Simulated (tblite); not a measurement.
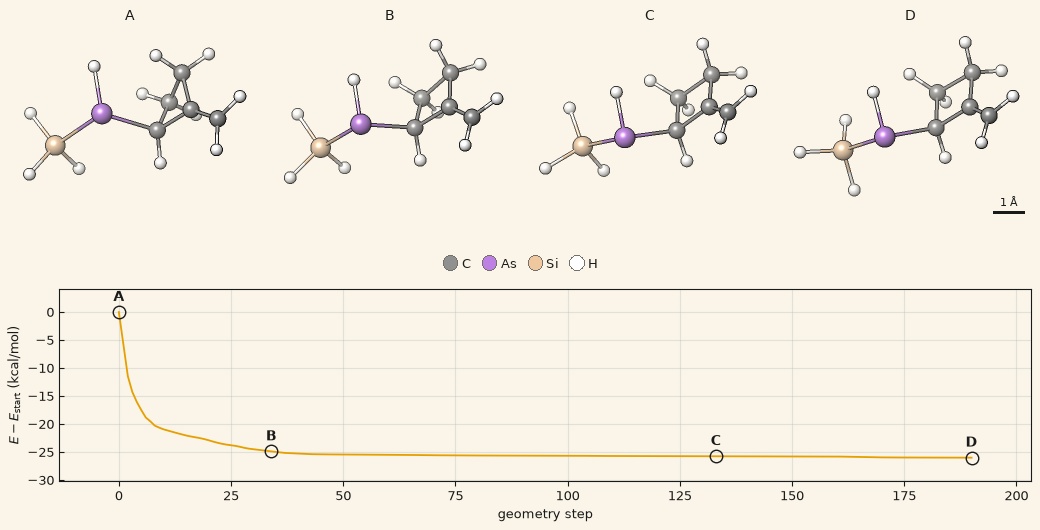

Frames of a relaxation of C₅H₁₁AsSi, marked on the history of the run. Style: ball-and-stick. Shown at a tilt.

Method: tblite, GFN2-xTB geometry optimisation, gas phase. 

Describe the path.

Answer. The largest move after the best rigid fit is that of an H atom, 1.25 Å. Largest moves by element: H 1.25 Å, As 0.86 Å, C 0.50 Å, Si 0.30 Å. Among the contacts that change: As–C 3.006 → 3.775 Å, As–H 1.573 → 1.509 Å, C–H 1.136 → 1.089 Å, C–C 1.513 → 1.539 Å. Bond angles that change, for instance: C–As–H 112.7° → 94.4°, C–C–As 107.0° → 119.0°, Si–As–H 105.4° → 93.4°. Among other motions, torsion angles change about As–Si by about 60°, C–C by about 40°, C–C by about 35°. The energy falls by 26.0 kcal/mol in 190 geometry steps. The run took 2.6 s on 1 thread of Arm Neoverse N1, on a shared host. From step 0 to 34: an H atom moves most (0.77 Å), energy −24.9 kcal/mol. From step 34 to 133: an H atom moves most (0.66 Å), energy −0.85 kcal/mol. From step 133 to 190: an H atom moves most (0.86 Å), energy −0.27 kcal/mol.

```json
{"step": "0", "E − E(0), kcal/mol": "0.00"}
{"step": "1", "E − E(0), kcal/mol": "-5.66"}
{"step": "2", "E − E(0), kcal/mol": "-11.45"}
{"step": "3", "E − E(0), kcal/mol": "-14.27"}
{"step": "4", "E − E(0), kcal/mol": "-16.06"}
{"step": "5", "E − E(0), kcal/mol": "-17.51"}
{"step": "6", "E − E(0), kcal/mol": "-18.82"}
{"step": "7", "E − E(0), kcal/mol": "-19.50"}
{"step": "8", "E − E(0), kcal/mol": "-20.28"}
{"step": "9", "E − E(0), kcal/mol": "-20.64"}
{"step": "10", "E − E(0), kcal/mol": "-20.95"}
{"step": "19", "E − E(0), kcal/mol": "-22.67"}
{"step": "29", "E − E(0), kcal/mol": "-24.39"}
{"step": "38", "E − E(0), kcal/mol": "-25.19"}
{"step": "48", "E − E(0), kcal/mol": "-25.43"}
{"step": "57", "E − E(0), kcal/mol": "-25.47"}
{"step": "67", "E − E(0), kcal/mol": "-25.54"}
{"step": "76", "E − E(0), kcal/mol": "-25.60"}
{"step": "86", "E − E(0), kcal/mol": "-25.62"}
{"step": "95", "E − E(0), kcal/mol": "-25.64"}
{"step": "105", "E − E(0), kcal/mol": "-25.68"}
{"step": "114", "E − E(0), kcal/mol": "-25.71"}
{"step": "124", "E − E(0), kcal/mol": "-25.72"}
{"step": "133", "E − E(0), kcal/mol": "-25.73"}
{"step": "143", "E − E(0), kcal/mol": "-25.76"}
{"step": "152", "E − E(0), kcal/mol": "-25.78"}
{"step": "162", "E − E(0), kcal/mol": "-25.83"}
{"step": "171", "E − E(0), kcal/mol": "-25.95"}
{"step": "181", "E − E(0), kcal/mol": "-25.98"}
{"step": "190", "E − E(0), kcal/mol": "-26.00"}
```
